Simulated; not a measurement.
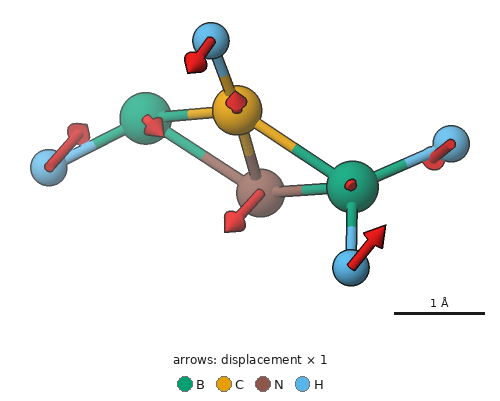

A relaxation of CH₄B₂N (charge −1). The starting structure is drawn; red arrows show the displacements, at their true length. The two geometries are superimposed by the best rigid fit.

A ball-and-stick model, seen at a tilt.



These are results of an electronic-structure code, RKS PBE-D4/def2-SVPD, not measurements.

Input
```yaml
crystal:
  periodic: [false, false, false]
  atoms:
    - {symbol: B, position_ang: [-0.186830, 1.281863, -0.544085]}
    - {symbol: C, position_ang: [0.171941, 0.294731, 0.608429]}
    - {symbol: B, position_ang: [0.197224, -1.264120, 0.580688]}
    - {symbol: N, position_ang: [-0.154998, -0.264886, -0.546670]}
    - {symbol: H, position_ang: [-1.279561, 1.826991, -0.555330]}
    - {symbol: H, position_ang: [0.704781, 1.868940, -1.137163]}
    - {symbol: H, position_ang: [0.430142, 0.636610, 1.577992]}
    - {symbol: H, position_ang: [1.265838, -1.850515, 0.506008]}
basis:
  gaussian: {orbitals: def2-SVPD}
total_charge: -1
hamiltonian: {xc: pbe, dispersion: d4}
relax: {f_tol: 0.03, max_steps: 250}
```

Launched with:
```bash
dft run in.yaml --threads 2 --pin off --events-out ev --progress --plain --max-ram 4352MiB
```

### Describe the change and its energy.

Over 11 geometry steps the energy falls by 104.6 kcal/mol. Largest force component: 4.8 eV/Å at the start, 0.026 eV/Å at the end. The largest move after the best rigid fit is that of H8, 1.05 Å. By element the largest moves are H 1.05 Å, N 0.82 Å, B 0.36 Å, C 0.31 Å. Some distances before and after: C2–N4 1.325 → 1.697 Å, B3–N4 1.547 → 1.394 Å, C2–H7 1.060 → 1.116 Å, B1–C2 1.559 → 1.604 Å. Bond angles that change, for instance: N4–C2–H7 173.8° → 114.1°, B1–C2–B3 128.6° → 98.7°, C2–B3–H8 119.7° → 149.5°. The run took 24 s on 2 threads of Arm Neoverse V2, with other jobs on the host.
